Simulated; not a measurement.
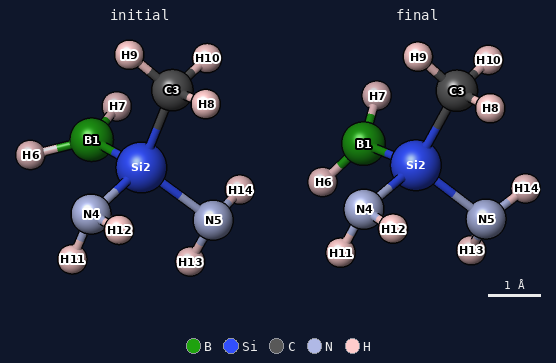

The structure of CH$_{9}$BN$_{2}$Si before (left) and after (right) a relaxation, at one scale.

A ball-and-stick model, seen from a free direction.

The run prepares the start of a later molecular dynamics calculation, from a guessed geometry.

All numbers below come from an electronic-structure code, RKS B3LYP-D4/STO-3G.

Input
```yaml
crystal:
  periodic: [false, false, false]
  atoms:
    - { symbol: B, position_ang: [-0.7693, 1.6202, -0.3866] }
    - { symbol: Si, position_ang: [-0.098, -0.1056, -0.054] }
    - { symbol: C, position_ang: [0.8814, -0.0598, 1.5036] }
    - { symbol: "N", position_ang: [-1.3631, -1.2599, 0.1298] }
    - { symbol: "N", position_ang: [0.9521, -0.6121, -1.435] }
    - { symbol: H, position_ang: [-1.9866, 1.8392, -0.4593] }
    - { symbol: H, position_ang: [-0.0607, 2.5828, -0.5457] }
    - { symbol: H, position_ang: [1.3679, -1.0536, 1.7094] }
    - { symbol: H, position_ang: [0.2714, 0.2625, 2.4071] }
    - { symbol: H, position_ang: [1.7478, 0.6658, 1.428] }
    - { symbol: H, position_ang: [-1.9478, -1.3055, -0.7615] }
    - { symbol: H, position_ang: [-0.9837, -2.2017, 0.2923] }
    - { symbol: H, position_ang: [0.3137, -0.5405, -2.2958] }
    - { symbol: H, position_ang: [1.662, 0.1389, -1.5037] }
basis:
  gaussian: { orbitals: STO-3G }
hamiltonian:
  xc: b3lyp
  dispersion: d4
relax:
  f_tol: 0.02
  max_steps: 40
```

Run as
```bash
dft run input.yaml --threads 1 --pin off --max-ram 2048MiB --backend cpu --events-out ev --progress --plain --runs-dir out
```

> Summarise the run.

H6 moves most after the best rigid fit: 0.70 Å. By element the largest moves are H 0.70 Å, B 0.17 Å, N 0.16 Å, C 0.13 Å, Si 0.08 Å. Some distances before and after: B1–Si2 1.881 → 1.957 Å, B1–H6 1.239 → 1.173 Å, Si2–N4 1.722 → 1.765 Å, C3–H9 1.137 → 1.097 Å. Bond angles that change, for instance: B1–Si2–C3 108.5° → 116.3°, Si2–N5–H13 104.4° → 111.0°, Si2–N5–H14 104.2° → 110.0°. Among other motions, groups turn about B1–Si2 by about 35°, Si2–N5 by about 20°. After 11 accepted moves (14 points after the start) the energy has fallen by 10.5 kcal/mol. Largest force component: 2.7 eV/Å at the start, 0.017 eV/Å at the end. The line search rejected the trial steps at points 4, 9, 12 of the run, counted from 0.

Limits of the set-up: STO-3G is a minimal basis, so the numbers are rough.

The B3LYP-D4/STO-3G relaxation behind this (14 atoms in its input) took 91 s on one thread of Intel Xeon Platinum 8259CL (Skylake/Cascade Lake), with a peak memory of 0.17 GiB. The host was shared, so the time is rough. The program was a development build.
